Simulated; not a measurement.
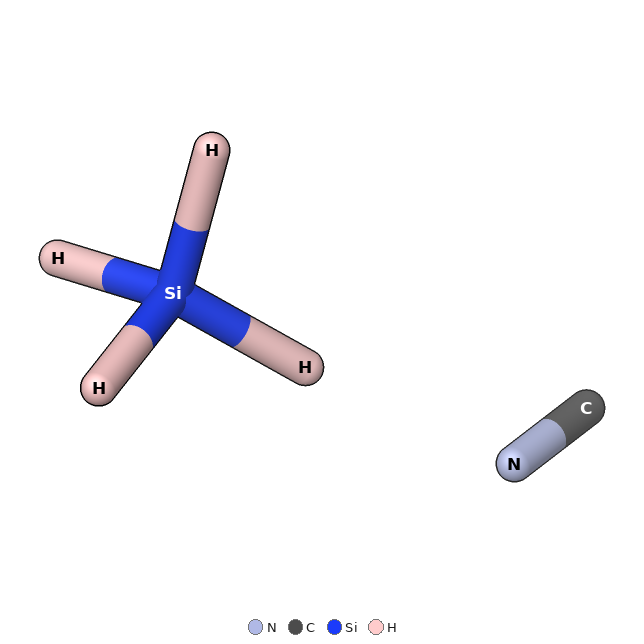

The species has charge −1 and is a spin singlet. The computed structure is the end point of a PBE0-D4/def2-TZVPD optimisation. No frequency run is at hand to confirm it as a minimum. Method: RKS PBE-D4/def2-TZVPPD.

Computed properties:

The species is CH4NSi(-).
- dispersion correction: −9.4 kJ/mol

The PBE-D4/def2-TZVPPD run behind this (7 atoms in its input) took 2.2 s of wall time on 2 threads of Arm Neoverse V1. The host was shared, so the time is rough. The program was a development build.
